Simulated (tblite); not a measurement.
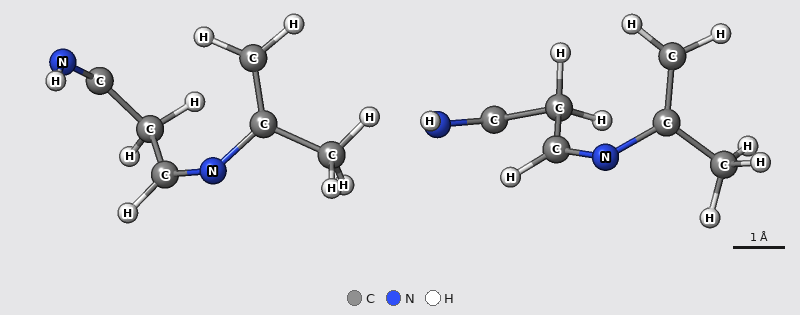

Two geometries of C6H9N2 (multiplicity 2), drawn at one scale. One is the start of a relaxation, the other its converged end. Style: ball-and-stick. Shown at a tilt.

Level of theory: tblite 0.8.0, GFN2-xTB geometry optimisation, gas phase. 

Q: Which of the two is the end point?

A: The left one is the relaxed one. The energy falls by 20.9 kcal/mol in 220 geometry steps. The atom that moves furthest after the best rigid fit is an H atom (1.74 Å). By element the largest moves are H 1.74 Å, N 1.69 Å, C 1.08 Å. Some distances before and after: C–N 1.288 → 1.210 Å, C–N 1.430 → 1.374 Å, C–C 1.504 → 1.467 Å, C–H 1.125 → 1.093 Å. Among the angles between lasting bonds that change: C–C–N 123.2° → 148.0°, C–N–C 118.2° → 128.3°, C–N–H 124.8° → 130.2°. Groups turn about C–C by about 90°, C–C by about 55°, C–C by about 45°.

Time and hardware: the GFN2-xTB geometry optimisation behind this (17 atoms in its input) took 1.1 s of wall time on one thread of Arm Neoverse V2, with a peak memory of 0.18 GiB. The host was shared with other jobs, which can slow a run.
